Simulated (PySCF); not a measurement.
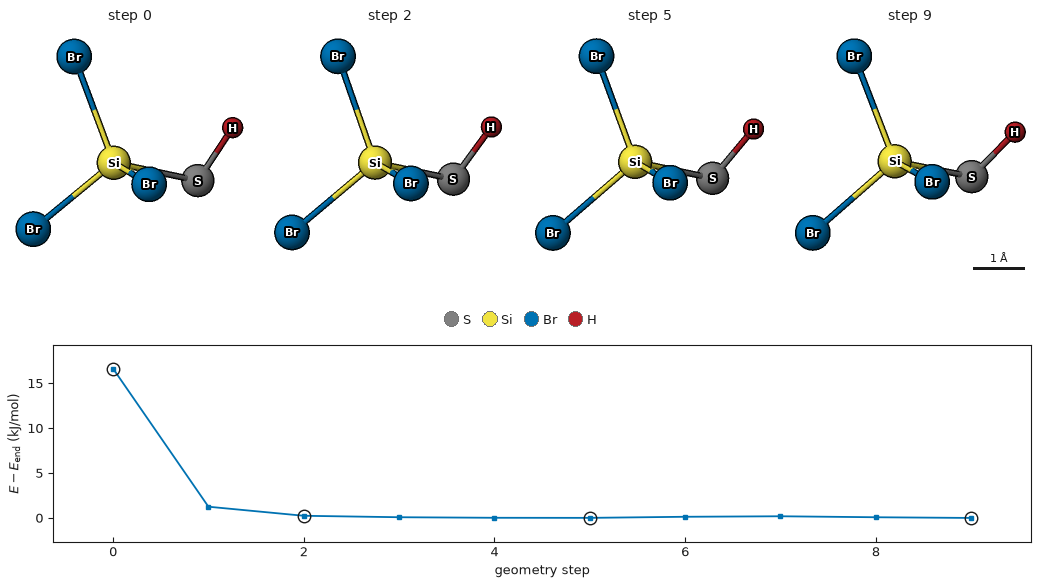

Frames of a relaxation of SiHSBr₃, marked on the history of the run. Style: ball-and-stick. Shown at a tilt.

The start comes from GFN2-xTB. Its atoms were then displaced at random by about 0.03 Å.

The calculation used PBE0-D3(BJ)/def2-SVP geometry optimisation, gas phase in PySCF 2.14.0, density-fitted response routines. 

Q: Describe the path.

A: The largest moves after the best rigid fit, 0.15 Å, are those of S and H atoms. Largest moves by element: H 0.15 Å, S 0.15 Å, Br 0.08 Å, Si 0.04 Å. Near-neighbour distances that change, for instance: S–Si 2.226 → 2.120 Å, Br–Si 2.116 → 2.202 Å, H–S 1.324 → 1.353 Å, Br–Si 2.229 → 2.212 Å. After 9 geometry steps the energy has fallen by 16.6 kJ/mol. Cost: 3.3 min on 1 thread of Arm Neoverse N1 (shared host). From step 0 to 2: the S atom moves most (0.09 Å), energy −16.4 kJ/mol. From step 2 to 5: the H atom moves most (0.06 Å), energy −0.23 kJ/mol. From step 5 to 9: the H atom moves most (0.09 Å), energy −0.01 kJ/mol.
